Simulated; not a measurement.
## RbSe4F (built on the sites of a database entry of RbClO4): phonon inputs changed

Which inputs matter for the phonons of RbSe4F (built on the sites of a database entry of RbClO4), and which break the run?

Program: an electronic-structure code. Level of theory: DFT LDA, scalar-relativistic, plane waves, norm-conserving pseudopotentials. Results are calculated unless marked as measured.

The structure was built from a prototype and need not be the compound's stable phase.

## (1) The structure

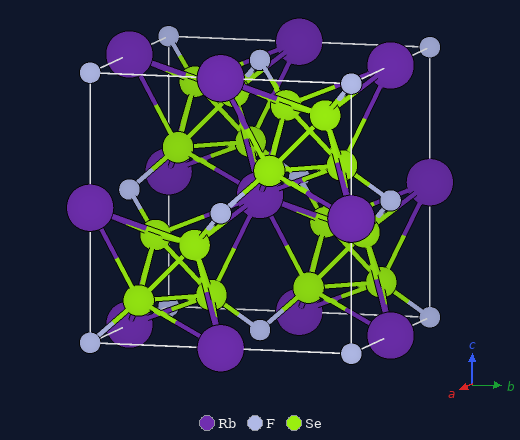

Start, viewed slightly off an axis; rubidium purple, fluorine light blue, selenium green. This picture shows the conventional cell, with its axes. Bonds to atoms that aren't drawn are left out. Some periodic images of atoms are drawn too.

## (2) Linear response at the zone centre

The cell comes from relaxations at this level that are not shown. The zone centre is the only wavevector solved here; it holds the modes that light can see, as far as symmetry allows. No field response is asked, since the mesh shows no gap.

input.yaml

```yaml
crystal:
  lattice:
    - [0.0, 4.4778237089, 4.4778237089]
    - [4.4778237089, 0.0, 4.4778237089]
    - [4.4778237089, 4.4778237089, 0.0]
  atoms:
    - { symbol: Rb, position: [0.5, 0.5, 0.5] }
    - { symbol: F, position: [0.0, 0.0, 0.0] }
    - { symbol: Se, position: [0.1431048228, 0.1431048228, 0.1431048228] }
    - { symbol: Se, position: [0.5706855315, 0.1431048228, 0.1431048228] }
    - { symbol: Se, position: [0.1431048228, 0.1431048228, 0.5706855315] }
    - { symbol: Se, position: [0.1431048228, 0.5706855315, 0.1431048228] }
kpoints:
  mp_grid: { grid: [8, 8, 8] }
hamiltonian:
  xc: lda
  pseudopotentials: { kind: nc }
scf:
  occupations: { method: methfessel_paxton, width: 0.2 }
output:
  eigenvalues: true
phonons:
  method: dfpt
```

Command:

```sh
dft run input.yaml --threads 4 --pin off --max-ram 14336MiB --backend cpu --events-out ev --progress --plain --runs-dir out
```

What it wrote:

```text
Engine: dft, x86_64-unknown-linux-gnu
Pseudopotentials: kind: nc
Pseudopotential: Rb, nc, valence charge 9, recommended cutoff 571.439111 eV (normal), Rb.nc.paw (PseudoDojo's, or run here from an input of PseudoDojo's: the run reads no file of this project's for it)
Pseudopotential: F, nc, valence charge 7, recommended cutoff 1142.878222 eV (normal), F.nc.paw (PseudoDojo's, or run here from an input of PseudoDojo's: the run reads no file of this project's for it)
Pseudopotential: Se, nc, valence charge 16, recommended cutoff 1170.089609 eV (normal), Se.nc.paw (PseudoDojo's, or run here from an input of PseudoDojo's: the run reads no file of this project's for it)
Functional definition: SPW92
  exchange = slater_x
  correlation = pw_c
Crystal: 6 atoms, lattice volume = 179.569 Å³
Basis set: ecut = 1170.089609 eV, 16361 PW (Γ), exchange–correlation on 144×144×144 points (8 copies of the dense FFT grid, shifted against one another)
Bands: 48, of which v1, the nominal top of the filled ones, is band 40 counted from 1 (39 counted from 0)
Symmetry: 24 space group operations
k-points: 150 of 512 (irreducible under 2 space group operations, time reversal used)
Non-local potential: Rb, projectors of the file, l = 0: 2, l = 1: 2, l = 2: 2
Non-local potential: F, projectors of the file, l = 0: 2, l = 1: 2, l = 2: 1
Non-local potential: Se, projectors of the file, l = 0: 2, l = 1: 2, l = 2: 2
Initial density: superposition of atomic densities (chi_scale 0.1, normalization cell, long waves kept (reshape's long-wave potential 0.00 eV rms))
Initial wavefunctions: pseudopotential atomic-orbital guess
Functional: x = slater, c = lda
SCF iter   1: F=—  HF=-14613.120763 eV  |F-HF|=—  |Δ(HF+E_count)|=         —  Δρ=2.54e-1  dr2=1.64e2  ethr=3.10e-3  ⟨swp⟩=8.4  Hψ=31931  notcnv=0
preconditioner: auto → LDOS  [metal: Δε(μ)=0.000 eV  Ē_g=10.608 eV  σ=0.200 eV  W_gap=0.00  n_scr=50 (ndim 8)  ℏωp=17.1 eV  f_vac=0.201  D(μ)=9.69/eV (n_scr^D=88)  β→1.0]
SCF iter   2: F=—  HF=-14598.200372 eV  |F-HF|=—  |Δ(HF+E_count)|=    1.49e1  S|Δr|=    0.00e0  Δρ=6.03e-2  dr2=1.53e1  ethr=3.10e-3  ⟨swp⟩=5.0  Hψ=17610  notcnv=0  defer=402
SCF iter   3: F=—  HF=-14595.485135 eV  |F-HF|=—  |Δ(HF+E_count)|=    2.72e0  S|Δr|=    0.00e0  Δρ=2.37e-2  dr2=2.21e0  ethr=3.10e-3  ⟨swp⟩=4.2  Hψ=12040  notcnv=0  defer=264
SCF iter   4: F=—  HF=-14594.973526 eV  |F-HF|=—  |Δ(HF+E_count)|=   5.12e-1  S|Δr|=    0.00e0  Δρ=8.86e-3  dr2=2.16e-1  ethr=2.76e-3  ⟨swp⟩=2.0  Hψ=9453  notcnv=0  defer=262
SCF iter   5: F=—  HF=-14594.943082 eV  |F-HF|=—  |Δ(HF+E_count)|=   3.04e-2  S|Δr|=    0.00e0  Δρ=2.96e-3  dr2=2.08e-2  ethr=2.70e-4  ⟨swp⟩=2.0  Hψ=8810  notcnv=0  defer=262
SCF iter   6: F=—  HF=-14594.938376 eV  |F-HF|=—  |Δ(HF+E_count)|=   4.71e-3  S|Δr|=    0.00e0  Δρ=3.96e-4  dr2=2.43e-4  ethr=2.60e-5  ⟨swp⟩=2.1  Hψ=10139  notcnv=0  defer=255
SCF iter   7: F=—  HF=-14594.938345 eV  |F-HF|=—  |Δ(HF+E_count)|=   3.06e-5  S|Δr|=    0.00e0  Δρ=2.14e-4  dr2=1.32e-4  ethr=3.04e-7  ⟨swp⟩=2.4  Hψ=10268  notcnv=0  defer=255
SCF iter   8: F=—  HF=-14594.938299 eV  |F-HF|=—  |Δ(HF+E_count)|=   4.59e-5  S|Δr|=    0.00e0  Δρ=5.34e-5  dr2=9.32e-6  ethr=1.65e-7  ⟨swp⟩=2.0  Hψ=7842  notcnv=0  defer=255
SCF iter   9: F=—  HF=-14594.938305 eV  |F-HF|=—  |Δ(HF+E_count)|=   5.66e-6  S|Δr|=    0.00e0  Δρ=7.89e-6  dr2=2.09e-7  ethr=1.17e-8  ⟨swp⟩=2.0  Hψ=8638  notcnv=0  defer=255
SCF iter  10: F=—  HF=-14594.938019 eV  |F-HF|=—  |Δ(HF+E_count)|=   2.86e-4  S|Δr|=    0.00e0  Δρ=1.41e-6  dr2=4.39e-9  ethr=2.61e-10  ⟨swp⟩=2.1  Hψ=10040  notcnv=0  defer=255
SCF iter  11: F=—  HF=-14594.938019 eV  |F-HF|=—  |Δ(HF+E_count)|=  8.73e-10  S|Δr|=    0.00e0  Δρ=1.14e-7  dr2=1.71e-11  ethr=5.49e-12  ⟨swp⟩=2.2  Hψ=10543  notcnv=0  defer=255
SCF iter  12: F=-14594.938019 eV  HF=-14594.938019 eV  |F-HF|=5.46e-12  |Δ(HF+E_count)|=    0.00e0  S|Δr|=    0.00e0  Δρ=4.46e-8  dr2=4.57e-12  ethr=1.00e-12  ⟨swp⟩=18.0  Hψ=47815  notcnv=0
SCF 1 converged in 12 iterations: F = -14594.938019 eV  dr2 = 4.57e-12
DFPT response loops at Γ: preconditioner auto → none (partly filled bands, converged f_vac=0.219); β = 0.50; Broyden in place of MSR1
the response loops of the zone centre start from zero, take more passes and end by a threshold: the memory limit or budget leaves too little room for the subspace of the ground state's own states beside the solves, or none could be made (phonons.method)
SCF converged after 12 iterations
Stability not checked: this state was not tested for a lower state beside it, because cold or Methfessel-Paxton smearing, or corrected tetrahedra, fill the levels in a way that the test cannot read (fill_not_monotonic; see scf.lower_state_search)
Free energy (F): -14594.938019 eV
Harris-Foulkes:  -14594.938019 eV  (|F-HF|=5.46e-12)
Internal energy: -14594.937272 eV  (E = F + TS)
E sigma→0 (E₀):  -14594.937832 eV
Entropy (-TS):   -0.000747 eV (-0.124 meV/atom)
Fermi energy:    5.463188 eV
--- Per-component energies (eV) ---
  E_band       = -1867.908688
  E_kinetic    = 9162.053207
  E_local      = -14602.688355  (includes V_loc(G=0)·N_el)
  E_nonlocal   = -5650.745781
  E_hartree    = 5685.524167
  E_xc         = -2930.919543
  E_vxc        = -2147.576084  (∫ρ·V_xc dr)
  E_ewald      = -6258.160968
  E_smearing   = -0.000747  (= −TS)
  E_closure    = 0.000000  (closes the sum)
  Σ components = -14594.938019   (vs F -14594.938019, Δ=0.00e0)
--- Band table (eV; the first three rows and the last of 150) ---
  k-point 0: bands = [... 36 lower, 2.3888, 2.3888, 6.0552, 6.0552, 6.0552, 7.1495, 7.1495, 7.1495, ... 4 higher]
  k-point 1: bands = [... 36 lower, 2.3869, 2.3869, 5.8744, 5.8744, 6.0587, 6.8791, 7.1690, 7.1690, ... 4 higher]
  k-point 2: bands = [... 36 lower, 2.3997, 2.3997, 5.4715, 5.4715, 6.0671, 6.3560, 7.2032, 7.2032, ... 4 higher]
  k-point 149: bands = [... 36 lower, 2.4892, 2.4892, 4.9396, 4.9396, 5.6375, 6.0790, 7.2362, 7.2362, ... 4 higher]
--- Phonons (Γ-DFPT): 3 representative perturbations + reference, on 150 of 512 k-points (Σ response iterations 27) ---
  k mesh reduced under 2 symmetry operations, with k and −k counted as one. Each operation leaves every solved perturbation unchanged. A smaller set is not used because it would not reduce the number of displacements times k-points to solve
  ASR residual: 1.081e-4 → 0.000e0 eV/Å²; symmetrization residual: 2.526e-5 eV/Å²
  ASR residual per site (eV/Å²): 5.08e-6 1.07e-4 1.08e-4 1.08e-4 1.08e-4 1.08e-4
  Γ frequencies (cm⁻¹): -132.77 -132.77 -132.77 -132.69 -132.69 0.00 0.00 0.00 58.62 58.62 58.62 68.34 68.34 68.34 196.07 196.07 196.07 268.93
  non-analytic LO–TO correction: not included (Born effective charges unavailable; polar crystals: no LO–TO splitting at Γ)
```

Elapsed: 15 min, on 4 threads of Intel Xeon Platinum 8488C (Sapphire Rapids), shared host; peak memory 10 GiB.

Reading the cycles: dr2 is the Hartree energy of the density residual (eV), the measure of convergence; HF is the Harris–Foulkes estimate of the energy, which meets the free energy F at convergence.

Numbers from this step:

```yaml
volume_per_atom: 29.93 Å³
gap_on_the_k_mesh: 0 eV
sum_rule_residual_before_enforcement: 1.08e-4 eV/Å²
point_group: -43m
highest_optical_mode_at_the_zone_centre_no_lo_to_term: 268.9 cm⁻¹
lowest_optical_zone_centre_mode: -132.8 cm⁻¹
```

Patterns of degenerate modes are one choice out of their space. Modes at Γ, with each element's share of the kinetic energy (negative means imaginary):

| mode | frequency (cm⁻¹) | symmetry | Rb % | F % | Se % |
| --- | --- | --- | --- | --- | --- |
| 1 | -132.8 | T2 | 0 | 11 | 89 |
| 2 | -132.8 | T2 | 0 | 11 | 89 |
| 3 | -132.8 | T2 | 0 | 11 | 89 |
| 4 | -132.7 | E | 0 | 0 | 100 |
| 5 | -132.7 | E | 0 | 0 | 100 |
| 6 | 0.0 | acoustic | 20 | 5 | 75 |
| 7 | 0.0 | acoustic | 20 | 5 | 75 |
| 8 | 0.0 | acoustic | 20 | 5 | 75 |
| 9 | 58.6 | T2 | 80 | 2 | 19 |
| 10 | 58.6 | T2 | 80 | 2 | 19 |
| 11 | 58.6 | T2 | 80 | 2 | 19 |
| 12 | 68.3 | T1 | 0 | 0 | 100 |
| 13 | 68.3 | T1 | 0 | 0 | 100 |
| 14 | 68.3 | T1 | 0 | 0 | 100 |
| 15 | 196.1 | T2 | 0 | 83 | 17 |
| 16 | 196.1 | T2 | 0 | 83 | 17 |
| 17 | 196.1 | T2 | 0 | 83 | 17 |
| 18 | 268.9 | A1 | 0 | 0 | 100 |

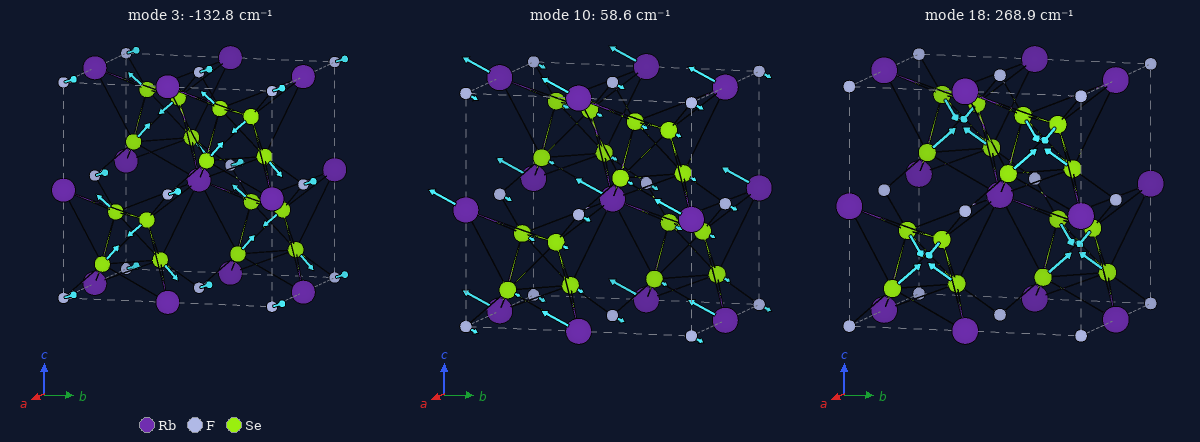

Displacement patterns of modes 3, 10 and 18 at Γ; arrows are exaggerated. Bonds to atoms that aren't drawn are left out. Some periodic images of atoms are drawn too.

Before it was imposed, the acoustic sum rule was missed by 1.1e-4 eV/Å². Small misses are needed for a sound result but don't prove that mesh and cutoff are converged. The lowest optical mode is imaginary, 132.8i cm⁻¹, so the energy falls along it.

## (3) Test: looser force threshold

The change under test: looser force threshold. Small displacements give small forces, which a loose threshold can swamp. Against the base run the input also has finite displacements, to which this key belongs, in place of linear response, in the unit cell and a cap on SCF iterations.

input.yaml: that of step 2 with these lines changed.

```diff
@@ -19,2 +19,3 @@
   occupations: { method: methfessel_paxton, width: 0.2 }
+  max_iter: 100
 output:
@@ -22,2 +23,5 @@
 phonons:
-  method: dfpt
+  method: fd
+  supercell: [1, 1, 1]
+  dr2_threshold: 0.0001
+  amplitude: 0.002
```

What it wrote:

```text
Warning: phonons.dr2_threshold = 1e-4 eV is looser than this run's default, which is 1e-7 eV or tighter. The error in the forces grows as the threshold's square root, so leave the key out unless less accurate forces are enough
[...]
Crystal: 6 atoms, lattice volume = 179.569 Å³
Basis set: ecut = 1170.089609 eV, 16361 PW (Γ)
Bands: 48, of which v1, the nominal top of the filled ones, is band 40 counted from 1 (39 counted from 0)
[... 1 set-up line as in the run before ...]
k-points: 29 of 512 (time reversal used)
[...]
SCF iter   1: F=—  HF=-14613.120587 eV  |F-HF|=—  |Δ(HF+E_count)|=         —  Δρ=2.54e-1  dr2=1.64e2  ethr=3.10e-3  ⟨swp⟩=8.5  Hψ=6176  notcnv=0
[...]
SCF iter   8: F=-14594.938013 eV  HF=-14594.938021 eV  |F-HF|=8.13e-6  |Δ(HF+E_count)|=   3.26e-5  S|Δr|=    0.00e0  Δρ=5.14e-5  dr2=8.83e-6  ethr=1.25e-7  ⟨swp⟩=16.7  Hψ=9389  notcnv=0
SCF 1 converged in 8 iterations: F = -14594.938013 eV  dr2 = 8.83e-6
Symmetry: 4 space group operations
k-points: 95 of 512 (time reversal used)
[...]
iter 1 solved again at ethr=9.38e-7 eV; its pass at ethr=3.10e-3 eV (dr2=7.51e-4 eV) is discarded
[...]
SCF iter   2: F=-14594.938013 eV  HF=-14594.938015 eV  |F-HF|=2.46e-6  |Δ(HF+E_count)|=   3.23e-5  S|Δr|=    0.00e0  Δρ=4.07e-5  dr2=3.22e-6  ethr=1.25e-7  ⟨swp⟩=5.8  Hψ=23924  notcnv=0
SCF 2 converged in 2 iterations: F = -14594.938013 eV  dr2 = 3.22e-6
[...]
SCF iter   2: F=-14594.938015 eV  HF=-14594.938018 eV  |F-HF|=3.37e-6  |Δ(HF+E_count)|=   6.43e-6  S|Δr|=    0.00e0  Δρ=4.25e-5  dr2=4.23e-6  ethr=3.33e-8  ⟨swp⟩=7.0  Hψ=21470  notcnv=0
SCF 3 converged in 2 iterations: F = -14594.938015 eV  dr2 = 4.23e-6
Symmetry: 2 space group operations
k-points: 150 of 512 (time reversal used)
[...]
SCF iter   2: F=-14594.938017 eV  HF=-14594.938017 eV  |F-HF|=7.01e-7  |Δ(HF+E_count)|=   8.06e-6  S|Δr|=    0.00e0  Δρ=2.28e-5  dr2=1.10e-6  ethr=4.05e-8  ⟨swp⟩=5.2  Hψ=36872  notcnv=0
SCF 4 converged in 2 iterations: F = -14594.938017 eV  dr2 = 1.10e-6
[...]
SCF iter   2: F=-14594.938017 eV  HF=-14594.938018 eV  |F-HF|=4.56e-7  |Δ(HF+E_count)|=   7.30e-6  S|Δr|=    0.00e0  Δρ=2.32e-5  dr2=7.72e-7  ethr=4.24e-8  ⟨swp⟩=5.1  Hψ=32635  notcnv=0
SCF 5 converged in 2 iterations: F = -14594.938017 eV  dr2 = 7.72e-7
WARN: the harmonic batch's force constants are those of the typed 0.002 Å and are not confirmed by those of another step (scf.occupations.method, Limitations): at a shorter step the SCFs' stop would leave too much of the work: a tighter phonons.dr2_threshold lets one be taken
SCF converged after 8 iterations
[...]
Free energy (F): -14594.938013 eV
[...]
Internal energy: -14594.937281 eV  (E = F + TS)
E sigma→0 (E₀):  -14594.937830 eV
Entropy (-TS):   -0.000731 eV (-0.122 meV/atom)
Fermi energy:    5.463405 eV
[...]
--- Forces (eV/Å), atoms counted from 1 ---
  atom   1  Rb    -0.00000000     0.00000000     0.00000000
  atom   2  F     -0.00000000     0.00000000     0.00000000
  atom   3  Se     0.00105656     0.00105656     0.00105656
  atom   4  Se     0.00105656    -0.00105656    -0.00105656
  atom   5  Se    -0.00105656    -0.00105656     0.00105656
  atom   6  Se    -0.00105656     0.00105656    -0.00105656
  max |Σ_I F_I| component: 6.16e-16 eV/Å
--- Band table (eV; the first three rows and the last of 29) ---
  k-point 0: bands = [... 36 lower, 2.3883, 2.3883, 6.0557, 6.0557, 6.0557, 7.1495, 7.1495, 7.1495, ... 4 higher]
  k-point 1: bands = [... 36 lower, 2.3864, 2.3864, 5.8748, 5.8748, 6.0591, 6.8790, 7.1690, 7.1690, ... 4 higher]
  k-point 2: bands = [... 36 lower, 2.3996, 2.3996, 5.4718, 5.4718, 6.0675, 6.3558, 7.2031, 7.2031, ... 4 higher]
  k-point 28: bands = [... 36 lower, 2.5949, 2.7825, 4.8525, 4.9002, 5.3347, 5.8547, 6.6677, 7.1173, ... 4 higher]
--- Phonons: 4 displaced members + reference (amplitude 0.002 Å, Σ member SCF iterations 8) ---
  symmetry images taken by loose's conditions (phonons.symmetry_images: auto; settled by the asymmetry read); asymmetry of the core-correction force 3.5e-11 eV/Å at the most on a site, 1.4e-10 eV/Å summed over every site of the supercell
  ASR residual: 1.177e0 → 0.000e0 eV/Å²; symmetrization residual: 4.658e-2 eV/Å²
  largest component of a force at the reference: 1.1e-3 eV/Å
  ASR residual per site (eV/Å²): 1.18e0 4.23e-1 8.27e-2 8.27e-2 8.27e-2 8.27e-2
[...]
density of states and harmonic sums: on the 12×12×12 q-mesh, interpolated from the force constants of a 1×1×1 supercell (no non-analytic term)
  largest difference from the sums on the solved wave vectors: F 2.46e-1 eV, S 3.13e-4 and C_V 7.74e-5 eV/K
  zero-point energy: 0.074916 eV/cell   skipped modes (ω ≤ 0): 525, of them read as no rigid motion or as one in doubt: 522 (7.219e0 modes/cell left out, lowest -145.69 cm⁻¹)   left out of the sums: 4.01e-1 of the cell's modes: C_V's classical limit lies that fraction below 3 k_B per atom; for a crystal, a wire or a layer, F and S can be off by more, and a phonons.interpolated_qmesh denser along its periods is the remedy for the sampling
```

It took 2.7 min on 4 threads; peak memory 3.5 GiB; 10 min of CPU time.

The run finished. A setting was moved off its sound value on purpose, so it serves as a test and not as the result.

The fault put into the input: a force threshold too loose for the displacement.

## (4) Summary of results

```yaml
highest_optical_mode_at_the_zone_centre_no_lo_to_term_base: 269 cm⁻¹
lowest_optical_zone_centre_mode_base: -133 cm⁻¹
```

What this shows: With finite displacements and looser force threshold in place of linear response, the modes at Γ move by up to 12.9 cm⁻¹, and the result is not to be trusted. The base run itself has imaginary modes: it ran to its end, but the structure is not a minimum. With no gap, or one that is small against the smearing, the frequencies hang on the k mesh and the smearing, most of all near Kohn anomalies. The starting cell was built on a prototype and not taken from a measurement, so the phase need not exist. These are harmonic frequencies at zero temperature: anharmonic shifts, linewidths and thermal expansion are left out.

[Logs are printed without paths, hosts, clocks, repeated set-up lines and the standing remarks that a program may print on its own settings, such as how far it seeks lower states.]

[Hosts, paths, dates, database ids (printed as entryN), source tags and the programs' standing remarks are cut or masked in the printed files.]
